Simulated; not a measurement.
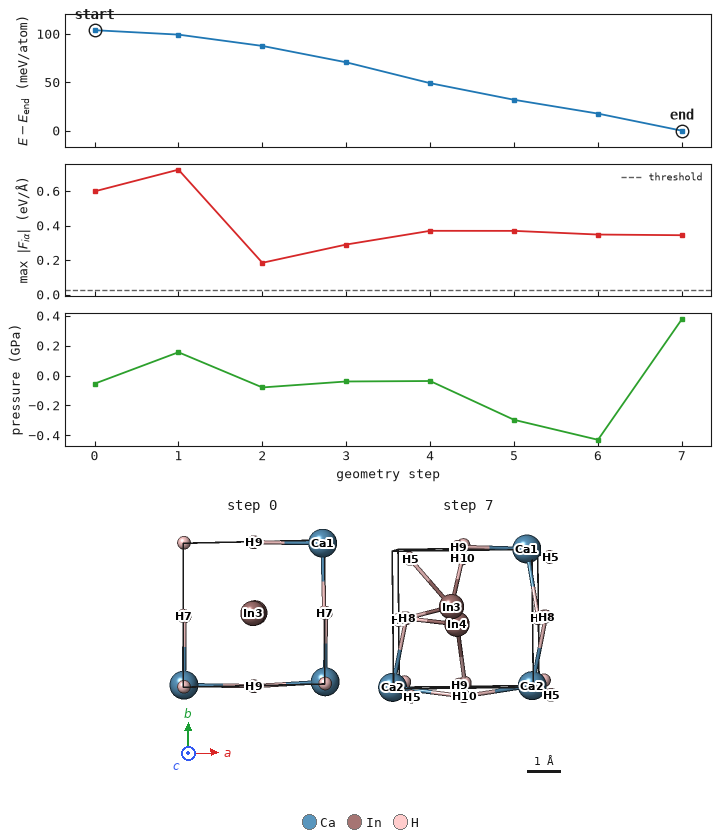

First and last geometry of a relaxation of solid CaInH$_{3}$ (a generated structure, set up in P1) (coarse preliminary run), with the history of the run. Style: ball-and-stick. Shown: the cell of the calculation, reduced to other axes, along the c axis. Lengths and directions refer to the drawn axes.

The calculation used DFT PBE, scalar-relativistic, plane waves, PAW. Settings: plane-wave cutoff 420 eV; k-point mesh 6 × 6 × 4; occupations gaussian; smearing width 0.2 eV; no spin polarisation; cell and atoms relaxed; force threshold 0.025 eV/Å; at most 60 steps.

### Read the history and describe the run.

The run was cut off at its time limit before the relaxation converged, so the last structure is only a point on the way. The largest move relative to the cell is that of an In atom, 0.62 Å along [−2 2 −1]. By element the largest moves are In 0.62 Å, H 0.58 Å, Ca 0.32 Å. Cell: a 4.316 → 4.270 Å (−1.1 %), b 4.401 → 4.213 Å (−4.3 %), c 8.819 → 8.796 Å (−0.3 %), α 88.9° → 89.6°, β 89.9° → 92.2°, γ 88.7° → 89.9°. Volume −5.6 %. Near-neighbour distances that change, for instance: H–In 3.018 → 1.955 Å, H–In 3.056 → 2.019 Å, H–In 3.034 → 2.001 Å, H–In 2.995 → 2.002 Å. New bonds form: H–In (3.00 → 2.00 Å), H–In (3.02 → 1.96 Å), H–In (3.03 → 2.00 Å), H–In (3.06 → 2.02 Å). Among the angles between lasting bonds that change: Ca–H–Ca 178.8° → 140.2°, H–Ca–H 178.8° → 140.2°, H–Ca–H 175.7° → 139.6°. The space group stays P1 (No. 1). The energy falls by 104 meV per atom in 7 geometry steps. The largest force component goes from 0.6 to 0.34 eV/Å. The pressure goes from −0.05 to 0.38 GPa.

The PBE cell relaxation behind this (10 atoms in its input) was stopped at its time limit after 7.1 min of wall time on one thread of Arm Neoverse V1, with a peak memory of 0.62 GiB. Launch command: `dft run input.yaml --threads 1 --pin off --max-ram 2048MiB --backend cpu --events-out ev --progress --plain --runs-dir out`. The host was shared with other jobs. The program was a development build.
